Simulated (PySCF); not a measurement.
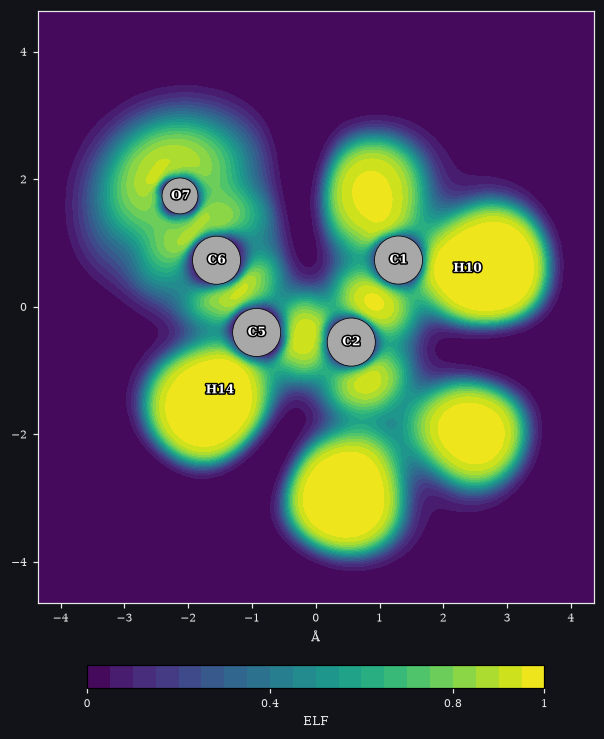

C₅H₇ClO (SMILES CC(C)(Cl)C=C=O). ELF on the plane of atoms C6, C5 and H14. Grey discs cover the atomic cores.

Geometry: GFN2-xTB.

These are results of PySCF, PBE0/pcSseg-1, SCF density, gas phase, non-relativistic, not measurements.

Input

```
{"job": {"kind": "nmr", "xc": "PBE0", "basis": "pcSseg-1"}, "charge": 0, "multiplicity": 1}
C     -0.030922    -1.210260     0.675965
C     -0.240903     0.230225     0.235406
C     -1.407062     0.366473    -0.730479
Cl    -0.678565     1.191994     1.735564
C      1.002928     0.832659    -0.340185
C      2.200988     0.379522    -0.143328
O      3.275401    -0.041726    -0.014883
H      0.231479    -1.821049    -0.186238
H      0.770730    -1.276598     1.408233
H     -0.941172    -1.604493     1.121621
H     -2.312822    -0.036753    -0.284711
H     -1.579590     1.409887    -0.981449
H     -1.188265    -0.183639    -1.643637
H      0.897095     1.763285    -0.874045
```

Run with:

```sh
OMP_NUM_THREADS=1 python probes_run.py task.json out
```

What do the fields say about this system?

Answer. The section cuts through C, O and H sites.
C–O (1.16 Å): the ELF peaks at about 0.85 between the atoms (a multiple bond).
C–C (1.30 Å): the ELF peaks at about 0.90 between the atoms: a multiple bond.
C–H (1.08 Å): the ELF climbs to about 1 towards the hydrogen, as it does in any bond to H: a covalent bond by its length.
C–C (1.50 Å): the ELF peaks at about 0.95 between the atoms; a shared electron pair.
The ELF also peaks beside O7, away from the bonds: lone-pair regions.

Cost: the PBE0/pcSseg-1 NMR shielding run behind this (14 atoms in its input) took 24 s of wall time on one thread of Arm Neoverse V1, with a peak memory of 0.73 GiB. The host was shared with other jobs.
